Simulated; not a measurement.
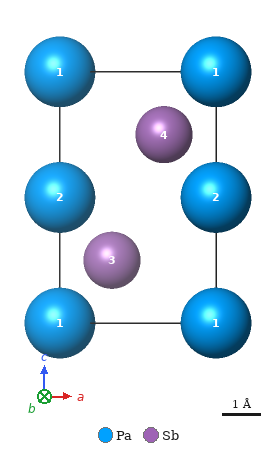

Starting structure of a crystal of PaSb (built on the NiAs type) (coarse preliminary run). A spheres-only model of the cell of the calculation, seen along the b axis.

Computed with DFT PBEsol, scalar-relativistic, plane waves, PAW.

Input file:
```yaml
crystal:
  lattice:
    - [4.8415986816, 1.0e-10, 0.0]
    - [-2.4207993409, 4.1929474532, 0.0]
    - [0.0, 0.0, 6.7480032468]
  atoms:
    - { symbol: Pa, position: [0.0, 0.0, 0.0], spin: 1.12 }
    - { symbol: Pa, position: [0.0, 0.0, 0.5], spin: 1.12 }
    - { symbol: Sb, position: [0.3333333333, 0.6666666667, 0.25] }
    - { symbol: Sb, position: [0.6666666667, 0.3333333333, 0.75] }
basis:
  ecutwfc: 420
  ecutrho_ratio: 4
kpoints:
  mp_grid: { grid: [4, 4, 4] }
hamiltonian:
  xc: pbesol
scf:
  occupations: { method: gaussian, width: 0.05 }
  lower_state_search: "off"
output:
  forces: true
  stress: true
  eigenvalues: true
  populations: true
magnetization:
  spin_polarized: true
relax:
  f_tol: 0.04
  max_steps: 40
  cell: { stress_tol: 0.4, fix: [volume] }
checkpoint:
  read: start.run
  write: ck
  compress: false
  write_wavefunctions: false
  write_every: 100000
```

**Predict the outcome.**

No atom moves by more than 0.005 Å relative to the cell. The drawn cell changes at constant volume: a = b 4.842 → 4.673 Å (−3.5 %), c 6.748 → 7.242 Å (+7.3 %). Among the contacts that change: Pa1–Pa2 3.374 → 3.621 Å, Pa1–Sb3 3.265 → 3.249 Å. Bond angles that change, for instance: Pa1–Sb3–Pa2 62.2° → 67.7°, Pa1–Sb3–Pa1 95.7° → 92.0°. The space group stays P6_3/mmc (No. 194). The energy falls by 14.7 meV per atom in 2 accepted moves (3 points after the start). All forces vanish by symmetry, so only the cell relaxes. Pressure: −8.80 GPa at the start and −8.61 GPa at the end. At 1 point the geometry stayed and the basis and grid were re-selected for the new cell (energy shift of less than 0.05 meV per atom at most each time). The run took about 50 core-seconds on a shared host.

Final geometry:

```
CELL_PARAMETERS angstrom
4.67349 0.00000 0.00000
-2.33674 4.04736 0.00000
0.00000 0.00000 7.24220
ATOMIC_POSITIONS crystal
Pa 0.00000 0.00000 0.00000
Pa 0.00000 0.00000 0.50000
Sb 0.33333 0.66667 0.25000
Sb 0.66667 0.33333 0.75000
```

The end point in the same view:

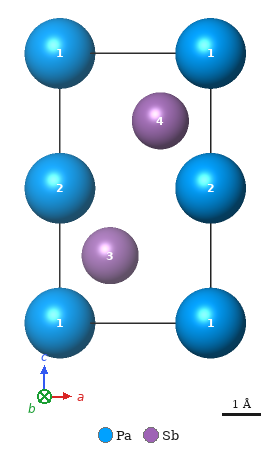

Hardware used: 4 threads of Arm Neoverse V1. The machine was shared with other jobs. The program was a development build.
